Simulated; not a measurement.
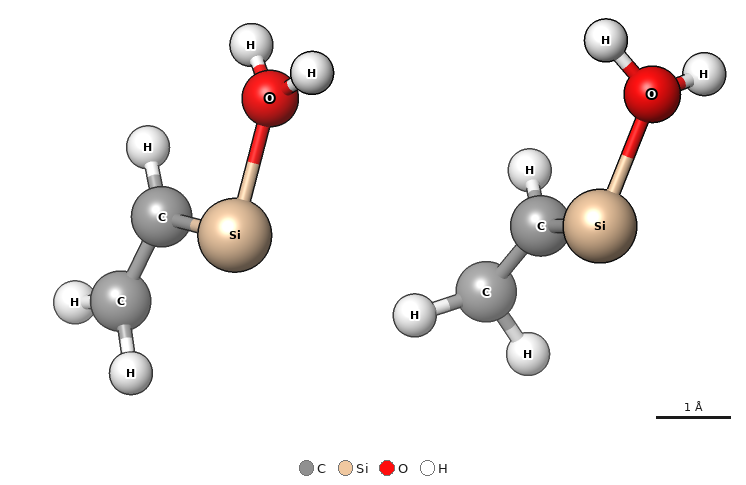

Two geometries of C₂H₅OSi (charge +1), drawn at one scale. One is the start of a relaxation, the other its converged end. A ball-and-stick model, seen from a free direction.

All numbers below come from RKS r2SCAN/def2-SVP. Settings: no spin polarisation; force threshold 0.02 eV/Å; at most 50 steps.

Question: Which of the two is the end point?

Answer: The left one is the relaxed one. The run was meant to prepare an end point of a later path (hydrogen shift) calculation, from a guessed geometry; whether the relaxed structure still is that end point isn't judged here. Over 15 geometry steps the energy falls by 3.254 eV. The largest force component goes from 3.7 to 0.02 eV/Å. The atom that moves furthest after the best rigid fit is an H atom (1.22 Å). Largest moves by element: H 1.22 Å, C 0.27 Å, O 0.25 Å, Si 0.22 Å. Among the contacts that change: C–Si 1.734 → 1.836 Å, C–C 1.429 → 1.359 Å, O–Si 1.926 → 1.915 Å, C–H 1.090 → 1.101 Å. Bond angles that change, for instance: C–C–H 86.7° → 118.2°, C–C–Si 139.3° → 113.7°, C–Si–O 104.5° → 93.3°.

Timing: the r2SCAN/def2-SVP relaxation behind this (9 atoms in its input) took 24 s on 2 threads of AMD EPYC 7R13 (Zen 3), with a peak memory of 0.16 GiB. Launch command: `dft run input.yaml --threads 2 --pin off --max-ram 3072MiB --backend cpu --events-out ev --progress --plain --runs-dir out`. The host was shared with other jobs. The program was a development build.
